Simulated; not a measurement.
# Errors in the atomisation enthalpy at 298 K

10 molecules holding an element from Na to Cl; the atomisation enthalpy at 298 K in kJ/mol, computed less measured. Shapes, held fixed at every level: PBE0-D4/def2-TZVP. Flexible molecules stand in one conformer, not always the lowest. Thermal terms are harmonic and unscaled (PBE0-D4/def2-TZVP); the spin-orbit lowering of the free atoms is taken from their spectra. Programs: an electronic-structure code. Measured values: Active Thermochemical Tables, CRC Handbook of Chemistry and Physics, NIST-JANAF tables.

Levels: A = SPW92/def2-TZVPP; B = MP2/def2-SVP; C = CCSD(T)/CBS estimate.

```
                         molecule  from tabulated heats     A     B    C
           H2S (hydrogen sulfide)                   733   +97   -77   +3
 AlClF2 (SMILES [F][Al]([F])[Cl])                  1609  +197   -32  +10
     BClF2 (chlorodifluoroborane)                  1736  +303   +24   -5
   SiH2Cl2 (dichlorosilane (DCS))                  1449  +162  -119   +1
                       B(BCl2)Cl2                  2115  +375    -2  -26
  C2H3Cl3 (1,1,1-trichloroethane)                  2596  +475  -112   -6
            C2H5Cl (chloroethane)                  2756  +381  -124   -2
Si(CH3)F3 (methyltrifluorosilane)                  3292  +489  -118  +48
         C3H7Cl (1-chloropropane)                  3930  +547  -156   -3
         C3H6S3 (1,3,5-trithiane)                  4210  +750  -242   +2
```

Question: Which level does best on this set, which worst, and which err to one side?

Answer: 
| level | kind | mean error | mean absolute error | worst case |
| --- | --- | --- | --- | --- |
| SPW92/def2-TZVPP | LDA | +377.6 | 377.6 | C3H6S3 |
| MP2/def2-SVP | perturbation theory | -95.8 | 100.6 | C3H6S3 |
| CCSD(T)/CBS estimate | coupled cluster or CI | +2.2 | 10.6 | Si(CH3)F3 |

On this set CCSD(T)/CBS estimate has the smallest mean absolute error and SPW92/def2-TZVPP the largest. SPW92/def2-TZVPP is too high in 10 of 10; MP2/def2-SVP is too low in 9 of 10. The heats of AlClF2, SiH2Cl2, C2H3Cl3, C3H7Cl come from older tables and can be uncertain by 10 kJ/mol or more. The tabulated values of BClF2, B(BCl2)Cl2, Si(CH3)F3 are in doubt (older tables, estimates, or at odds with other calculations) and kept here. Over the 7 molecules whose values aren't doubted the mean absolute errors are A 372.7; B 123.1; C 3.9. For SPW92/def2-TZVPP the error grows with the size of the molecule. Correlated wave functions converge slowly with the basis. The CBS estimate extrapolates MP2 from def2-TZVPP and def2-QZVPP and adds CCSD(T) − MP2 in the triple-zeta set or, for some species, extrapolates the CCSD(T) correlation energy itself, cores frozen. The set is small.

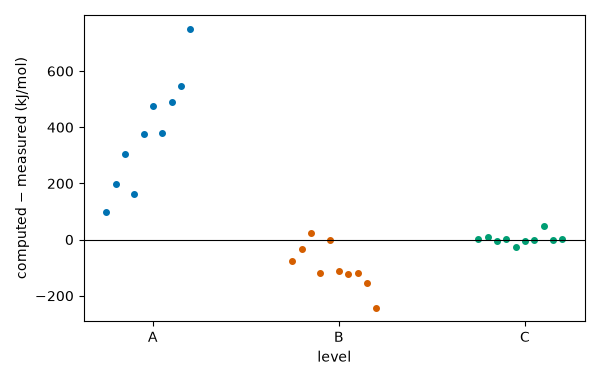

Errors of each level, one point a molecule.

Timing: 30 of the runs behind this (inputs of 3 to 12 atoms) needed 0.15 s to 3.3 min of wall time each (median 2.2 s), on 2 to 4 threads of various AMD EPYC, Arm Neoverse and Intel Xeon processors (where recorded), plus one NVIDIA H100 GPU for 3 of the runs. Of these: CCSD(T)/def2-SVP single point (10 runs), 0.15 to 5 s each on 2 to 4 threads, plus one NVIDIA H100 GPU for one of the runs; PBE0-D4/def2-TZVP vibrational analysis (10 runs), 2.9 s to 3.3 min each on 2 to 4 threads, plus one NVIDIA H100 GPU for one of the runs. Launch command of the longest: `dft run in.yaml --threads 2 --pin off --events-out ev --progress --plain --max-ram 4352MiB`. This isn't a like-for-like benchmark. Some hosts and some GPUs were shared with other jobs. The program was a development build.
